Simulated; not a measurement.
# SiNH6ClF2: geometry relaxation (part 2 of 2)

SiNH6ClF2; RKS BLYP-D4/cc-pVDZ. The input holds or restrains some coordinates. It belongs to a series of runs on one base structure; here: pulled along the bonds that form and break, towards end B.

Geometry of the input (Å):
```
Si -0.7085  -0.6287  -0.4626
Cl 1.6067  -1.3449  0.1062
H  -0.6534  -1.7032  -1.4685
H  -1.5578  -1.1088  0.6119
N  -0.7521  0.7168  -1.5003
H  0.5979  0.8043  1.6991
F  -0.3203  0.7514  0.9358
H  1.9407  -0.3179  1.4813
F  1.6314  0.5486  2.2495
H  -0.9586  0.6181  -2.4771
H  -0.8259  1.6644  -1.1752
```

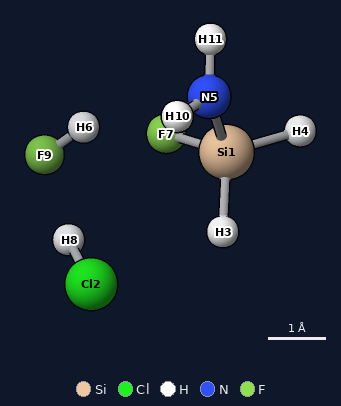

**Figure 1.** The geometry at step 14 of the log (ball-and-stick view, seen at a tilt; atoms are numbered from 1 in the order of the input).

Trajectory as extended XYZ, continued:
```
11
Properties=species:S:1:pos:R:3:forces:R:3 step=5 energy=-27421.79693
Si   -1.0390   -0.4962   -0.4960    0.3388  -0.6390   0.0107
Cl    2.1466   -1.5420    0.2195   -0.0586  -0.2150  -0.2575
H    -0.6384   -1.6564   -1.4192    0.2529   0.1834   0.2949
H    -1.8293   -1.2209    0.5703   -0.7473   0.0176  -0.3540
N    -0.8686    0.7717   -1.6378   -0.5308  -0.0694  -0.4432
H     0.9571    0.9697    2.1390   -1.2166   0.1593  -0.7823
F    -0.6003    0.6278    0.7019    1.2069   0.1261   1.2035
H     2.0598   -0.6682    1.1772    0.0418   0.4109   0.5062
F     1.7011    0.8621    2.6777    0.9034  -0.3727   0.3280
H    -0.9557    0.6225   -2.6429   -0.0176   0.2323  -0.1452
H    -0.9330    1.7300   -1.2895   -0.1727   0.1665  -0.3611
11
Properties=species:S:1:pos:R:3:forces:R:3 step=6 energy=-27422.19381
Si   -1.0389   -0.4993   -0.5349    0.3315  -0.2553   0.2216
Cl    2.1223   -1.5603    0.2981    0.0178  -0.0798  -0.0568
H    -0.5766   -1.6525   -1.4178    0.2628   0.1441   0.3085
H    -1.9677   -1.1724    0.4577   -0.5366   0.2142  -0.4250
N    -0.9526    0.7856   -1.6762   -0.4900  -0.1246  -0.2789
H     1.0218    0.9952    2.2100   -1.2517   0.1246  -0.8780
F    -0.4299    0.5255    0.6798    0.8916  -0.1989   0.7491
H     2.1548   -0.6736    1.2600   -0.0091   0.2290   0.2702
F     1.7657    0.8737    2.7416    1.0143  -0.3741   0.4309
H    -1.0390    0.6344   -2.6831   -0.0822   0.2291  -0.0139
H    -1.0598    1.7437   -1.3351   -0.1484   0.0916  -0.3278
11
Properties=species:S:1:pos:R:3:forces:R:3 step=7 energy=-27422.50725
Si   -1.0162   -0.4981   -0.5366   -0.1936   0.0291   0.0486
Cl    2.1331   -1.5813    0.3123    0.1280   0.1581   0.2534
H    -0.4783   -1.6482   -1.3554    0.2258   0.0797   0.2762
H    -2.1127   -1.1032    0.3474   -0.0731   0.3297  -0.4724
N    -1.0262    0.7892   -1.6962   -0.3015  -0.2227   0.0181
H     1.0452    1.0286    2.2797   -1.2182   0.1248  -0.8274
F    -0.3205    0.4310    0.6932    0.6491  -0.2097   0.5321
H     2.1901   -0.6778    1.2774   -0.0524  -0.0401  -0.0356
F     1.8130    0.8676    2.7636    1.0464  -0.3970   0.4058
H    -1.0901    0.6361   -2.7045   -0.0580   0.1450   0.0432
H    -1.1373    1.7561   -1.3807   -0.1525   0.0030  -0.2419
11
Properties=species:S:1:pos:R:3:forces:R:3 step=8 energy=-27422.72233
Si   -0.9908   -0.4610   -0.5305   -0.2928  -0.0103   0.0112
Cl    2.1478   -1.5976    0.3030    0.2289   0.1296   0.3049
H    -0.3566   -1.6221   -1.2364    0.1307   0.0902   0.1185
H    -2.1842   -0.9939    0.2331   -0.0673   0.1839  -0.1948
N    -1.0871    0.7930   -1.7144   -0.1478   0.0267  -0.0898
H     1.0724    1.0150    2.3351   -1.2063   0.1340  -0.7747
F    -0.2440    0.3749    0.7264    0.4409  -0.0870   0.3842
H     2.1841   -0.7153    1.2887   -0.0374  -0.0377  -0.0674
F     1.8632    0.8404    2.7751    1.0553  -0.4070   0.3738
H    -1.0833    0.6093   -2.7211   -0.0206   0.0938   0.1095
H    -1.3213    1.7574   -1.4590   -0.0835  -0.1163  -0.1753
11
Properties=species:S:1:pos:R:3:forces:R:3 step=9 energy=-27422.80013
Si   -0.9853   -0.4402   -0.5281   -0.3486   0.1586  -0.0791
Cl    2.1381   -1.6075    0.3263    0.3282   0.0490   0.2830
H    -0.3087   -1.5836   -1.2089    0.0492   0.0261   0.0607
H    -2.2275   -0.9082    0.1868    0.0002   0.0679  -0.0804
N    -1.1361    0.7994   -1.7253   -0.1075   0.0988  -0.0525
H     1.1007    0.9931    2.3596   -1.2182   0.1168  -0.7755
F    -0.1778    0.3129    0.7405    0.2725   0.0334   0.3355
H     2.2241   -0.7372    1.3178   -0.0659  -0.0124  -0.0594
F     1.8994    0.8298    2.7889    1.0836  -0.3898   0.3869
H    -1.0216    0.6040   -2.7224    0.0132   0.0539   0.0681
H    -1.5052    1.7377   -1.5351   -0.0068  -0.2023  -0.0874
11
Properties=species:S:1:pos:R:3:forces:R:3 step=10 energy=-27422.83462
Si   -0.9809   -0.4060   -0.5093   -0.4260   0.0587  -0.1431
Cl    2.1385   -1.6187    0.2970    0.3665   0.0370   0.2950
H    -0.2812   -1.5554   -1.1505    0.0282   0.0548   0.0318
H    -2.2487   -0.8471    0.1722    0.0046   0.0712  -0.0446
N    -1.1640    0.7992   -1.7369    0.1025  -0.3122  -0.1006
H     1.1085    0.9651    2.4077   -1.2639   0.1098  -0.7108
F    -0.1653    0.3065    0.7779    0.2480   0.0914   0.2923
H     2.2093   -0.7512    1.2916   -0.0486   0.0006  -0.0577
F     1.9408    0.8157    2.7727    1.1300  -0.3786   0.3253
H    -0.8829    0.6228   -2.7054    0.0008   0.0711   0.1328
H    -1.6742    1.6692   -1.6170   -0.1421   0.1961  -0.0204
11
Properties=species:S:1:pos:R:3:forces:R:3 step=11 energy=-27422.78284 accepted=F
Si   -0.9876   -0.3959   -0.4888   -0.4987   0.1763  -0.1537
Cl    2.1368   -1.6329    0.2730    0.4280   0.0471   0.3022
H    -0.2448   -1.5330   -1.0952   -0.0521   0.0063   0.0320
H    -2.2914   -0.7717    0.1581    0.0428  -0.0067  -0.0211
N    -1.1966    0.7725   -1.7476   -0.9667   1.2975  -0.2920
H     1.1373    0.9560    2.4180   -1.1621   0.1144  -0.6473
F    -0.1541    0.2784    0.8108    0.2199   0.1424   0.2762
H     2.1943   -0.7325    1.2393   -0.0412  -0.0404  -0.0411
F     1.9673    0.7823    2.7825    1.0150  -0.3718   0.2547
H    -0.7096    0.6460   -2.6538   -0.3458   0.3203   0.5099
H    -1.8515    1.6308   -1.6963    1.3609  -1.6854  -0.2196
11
Properties=species:S:1:pos:R:3:forces:R:3 step=12 energy=-27422.85065
Si   -0.9930   -0.4076   -0.4964   -0.4320   0.1058  -0.1565
Cl    2.1479   -1.5983    0.2609    0.3891   0.0368   0.2913
H    -0.2884   -1.5638   -1.1142    0.0086   0.0288   0.0243
H    -2.2780   -0.8089    0.1716   -0.0031   0.0435  -0.0305
N    -1.1827    0.7777   -1.7406    0.0505  -0.2247  -0.1646
H     1.1111    0.9568    2.4156   -1.2524   0.1107  -0.6897
F    -0.1669    0.2911    0.7925    0.2471   0.1056   0.3114
H     2.2050   -0.7350    1.2600   -0.0440  -0.0051  -0.0531
F     1.9461    0.8022    2.7731    1.1154  -0.3756   0.3014
H    -0.7900    0.6426   -2.6777   -0.0234   0.0859   0.1899
H    -1.7111    1.6432   -1.6447   -0.0559   0.0883  -0.0239
11
Properties=species:S:1:pos:R:3:forces:R:3 step=13 energy=-27422.86543
Si   -1.0015   -0.4089   -0.4868   -0.4666   0.1399  -0.1573
Cl    2.1526   -1.5895    0.2387    0.4089   0.0342   0.2865
H    -0.2871   -1.5671   -1.0843   -0.0068   0.0033   0.0149
H    -2.2993   -0.7803    0.1686   -0.0006   0.0169  -0.0042
N    -1.2209    0.7480   -1.7518    0.1396  -0.0774  -0.5093
H     1.1181    0.9531    2.4172   -1.2551   0.1185  -0.6824
F    -0.1634    0.2836    0.7989    0.2443   0.1248   0.3178
H     2.1988   -0.7266    1.2385   -0.0385  -0.0092  -0.0460
F     1.9524    0.7916    2.7731    1.1137  -0.3800   0.2932
H    -0.7043    0.6730   -2.6447   -0.2104   0.1206   0.4982
H    -1.7454    1.6232   -1.6673    0.0714  -0.0917  -0.0114
11
Properties=species:S:1:pos:R:3:forces:R:3 step=14 energy=-27422.89669
Si   -1.0343   -0.4214   -0.4624   -0.5136   0.1416  -0.2077
Cl    2.1864   -1.4934    0.1293    0.4097   0.0528   0.2625
H    -0.3480   -1.6270   -1.0005   -0.0278   0.0282   0.0419
H    -2.3662   -0.7131    0.1648    0.0087   0.0076  -0.0191
N    -1.2228    0.6940   -1.7753    0.1175  -0.0993  -0.2836
H     1.0993    0.9194    2.4401   -1.2846   0.1071  -0.6485
F    -0.1980    0.2674    0.8271    0.2718   0.1167   0.3313
H     2.2114   -0.6735    1.1653   -0.0373  -0.0035  -0.0415
F     1.9462    0.7676    2.7690    1.1438  -0.3593   0.2528
H    -0.5725    0.6854   -2.5743   -0.1382   0.0603   0.3010
H    -1.7013    1.5947   -1.6830    0.0499  -0.0524   0.0109
11
Properties=species:S:1:pos:R:3:forces:R:3 step=15 energy=-27422.93512
Si   -1.0719   -0.4325   -0.4312   -0.5470   0.0560  -0.2126
Cl    2.2157   -1.3801   -0.0107    0.3939   0.0932   0.2400
H    -0.4100   -1.6889   -0.8709   -0.0458   0.0152   0.0069
H    -2.4480   -0.6424    0.1291    0.0208   0.0217   0.0202
N    -1.2049    0.6319   -1.7998    0.2484  -0.0661  -0.1713
H     1.0816    0.8827    2.4676   -1.3077   0.0965  -0.5751
F    -0.2353    0.2405    0.8665    0.2388   0.1488   0.3551
H     2.1870   -0.6014    1.0572   -0.0190  -0.0171  -0.0469
F     1.9471    0.7401    2.7488    1.1612  -0.3335   0.1766
H    -0.4128    0.6996   -2.4547   -0.1068  -0.0139   0.1583
H    -1.6483    1.5504   -1.7018   -0.0369  -0.0007   0.0488
11
Properties=species:S:1:pos:R:3:forces:R:3 step=16 energy=-27422.96104
Si   -1.1132   -0.4486   -0.4077   -0.4457   0.1067  -0.2186
Cl    2.2381   -1.2403   -0.1452    0.3213   0.1930   0.4178
H    -0.4895   -1.7390   -0.8010   -0.0276  -0.0253   0.0506
H    -2.5101   -0.5827    0.1253    0.0024   0.0118  -0.0615
N    -1.1548    0.5908   -1.8072    0.5328   0.0161  -0.2222
H     1.0673    0.8541    2.4756   -1.2625   0.0582  -0.5154
F    -0.2870    0.2075    0.9063    0.2547   0.1265   0.3628
H     2.1851   -0.5831    1.0109   -0.0076  -0.0694  -0.2665
F     1.9481    0.7356    2.7223    1.1099  -0.3061   0.1160
H    -0.2766    0.6971   -2.3564   -0.4720  -0.0854   0.3185
H    -1.6072    1.5087   -1.7227   -0.0057  -0.0260   0.0186
11
Properties=species:S:1:pos:R:3:forces:R:3 step=17 energy=-27422.98744
Si   -1.0985   -0.4530   -0.3839   -0.6478   0.0319  -0.1266
Cl    2.2692   -1.1660   -0.2413    0.2181   0.1667   0.2515
H    -0.5295   -1.7884   -0.6970    0.0343  -0.0118   0.0043
H    -2.5207   -0.5134    0.0954    0.0111  -0.0015  -0.0285
N    -1.0910    0.5609   -1.7972    0.1792  -0.0102   0.0164
H     1.0525    0.8333    2.5276   -1.2873   0.0960  -0.4161
F    -0.2903    0.1886    0.9482    0.3024   0.1415   0.3616
H     2.0547   -0.4996    0.8843    0.0719  -0.0449  -0.1126
F     1.9451    0.6870    2.7046    1.1276  -0.3065   0.0316
H    -0.2032    0.6928   -2.2970   -0.0246  -0.0234   0.0057
H    -1.5881    1.4579   -1.7437    0.0152  -0.0379   0.0125
11
Properties=species:S:1:pos:R:3:forces:R:3 step=18 energy=-27423.01770
Si   -1.1501   -0.4607   -0.3503   -0.1877   0.0036  -0.2971
Cl    2.2510   -1.0175   -0.3691    0.1847   0.2113   0.4307
H    -0.5837   -1.8082   -0.6323   -0.0732  -0.0283   0.0373
H    -2.5900   -0.4704    0.0736    0.0227   0.0302  -0.0216
N    -1.0252    0.5323   -1.7758   -0.1673  -0.0034   0.1942
H     1.0386    0.8061    2.5435   -1.2778   0.0680  -0.3880
F    -0.3320    0.1472    0.9933    0.1600   0.1539   0.3855
H     2.0842   -0.4638    0.8322    0.0525  -0.0710  -0.3033
F     1.9389    0.6680    2.6874    1.1332  -0.2906  -0.0087
H    -0.1190    0.6304   -2.2419    0.0945  -0.0226   0.0109
H    -1.5126    1.4368   -1.7606    0.0585  -0.0511  -0.0399
11
Properties=species:S:1:pos:R:3:forces:R:3 step=19 energy=-27423.06133
Si   -1.1872   -0.4780   -0.3223   -0.2404   0.0497  -0.2205
Cl    2.2379   -0.8650   -0.4900    0.1344   0.1416   0.2961
H    -0.6861   -1.8672   -0.5351   -0.0248   0.0348   0.0041
H    -2.6511   -0.4047    0.0153    0.0634   0.0073  -0.0440
N    -0.9435    0.4983   -1.7444   -0.1145  -0.0771   0.1905
H     1.0359    0.7334    2.5485   -1.1813  -0.0179  -0.3214
F    -0.4291    0.1009    1.0714    0.2249   0.1248   0.3197
H     2.1068   -0.3558    0.7285    0.0200  -0.0044  -0.1391
F     1.9509    0.6576    2.6577    1.0094  -0.1953  -0.1015
H    -0.0076    0.5763   -2.1544    0.0416  -0.0157   0.0493
H    -1.4269    1.4041   -1.7752    0.0674  -0.0479  -0.0331
11
Properties=species:S:1:pos:R:3:forces:R:3 step=20 energy=-27423.08524
Si   -1.2363   -0.4957   -0.2840   -0.1428   0.2405  -0.2847
Cl    2.1700   -0.7264   -0.6042    0.2090   0.0619   0.2864
H    -0.7545   -1.8915   -0.4752    0.0155  -0.0309   0.0519
H    -2.7174   -0.3880   -0.0551    0.0468   0.0060  -0.0478
N    -0.8507    0.4705   -1.6844   -0.0398  -0.0747   0.1411
H     1.0402    0.6529    2.5176   -1.0477  -0.1052  -0.2485
F    -0.5756    0.0687    1.1692    0.2580   0.0497   0.2341
H     2.1390   -0.2643    0.6379   -0.0158   0.0473  -0.0774
F     1.9663    0.6780    2.5759    0.8326  -0.1092  -0.1961
H     0.1202    0.5066   -2.0246   -0.1729  -0.0140   0.1428
H    -1.3011    1.3895   -1.7730    0.0571  -0.0713  -0.0018
11
Properties=species:S:1:pos:R:3:forces:R:3 step=21 energy=-27423.08538
Si   -1.2398   -0.4950   -0.2816   -0.4657  -0.1510  -0.0344
Cl    2.1675   -0.7908   -0.6160    0.1890   0.1027   0.1780
H    -0.7555   -1.8930   -0.4437    0.0111  -0.0337  -0.0235
H    -2.7228   -0.3852   -0.0919   -0.0248  -0.0120  -0.0248
N    -0.8329    0.4694   -1.6552    0.0866   0.0687  -0.0657
H     1.0307    0.6287    2.4714   -1.6366  -0.2017  -0.2621
F    -0.6177    0.0396    1.1894    0.3915   0.1981   0.4306
H     2.1341   -0.1814    0.5564    0.0015  -0.0018   0.0560
F     1.9443    0.7029    2.5297    1.4067   0.0049  -0.1877
H     0.1584    0.5108   -1.9108    0.0494   0.0316  -0.0705
H    -1.2662    1.3941   -1.7475   -0.0088  -0.0057   0.0043
11
Properties=species:S:1:pos:R:3:forces:R:3 step=22 energy=-27423.09351
Si   -1.2528   -0.5035   -0.2780   -0.2765  -0.0396  -0.1527
Cl    2.1553   -0.8035   -0.6073    0.2204   0.0971   0.1869
H    -0.7776   -1.9054   -0.4548   -0.0049  -0.0008   0.0014
H    -2.7378   -0.3837   -0.1077   -0.0065  -0.0011  -0.0030
N    -0.8221    0.4757   -1.6416    0.0094   0.0051   0.0108
H     1.0277    0.6185    2.4655   -1.4672  -0.2493  -0.2474
F    -0.6288    0.0200    1.1994    0.3161   0.1430   0.3691
H     2.1899   -0.1766    0.5562   -0.0442   0.0027   0.0453
F     1.9401    0.7398    2.5078    1.2540   0.0447  -0.2058
H     0.1664    0.5201   -1.9108    0.0019   0.0021   0.0012
H    -1.2602    1.3986   -1.7286   -0.0026  -0.0038  -0.0057
```

Summary:

```tsv
quantity	value
outcome	converged under the restraints of the input
total energy	−27423.0939 eV
mean-field energy	−27422.6886 eV
largest force (length of the vector) at the end, held atoms and coordinates included	1.509 eV/Å
hardware	2 threads of Intel Xeon (Sapphire Rapids), 16 GiB of memory available, shared host
wall time	34 s (CPU time 65 s)
peak memory	0.18 GiB
```
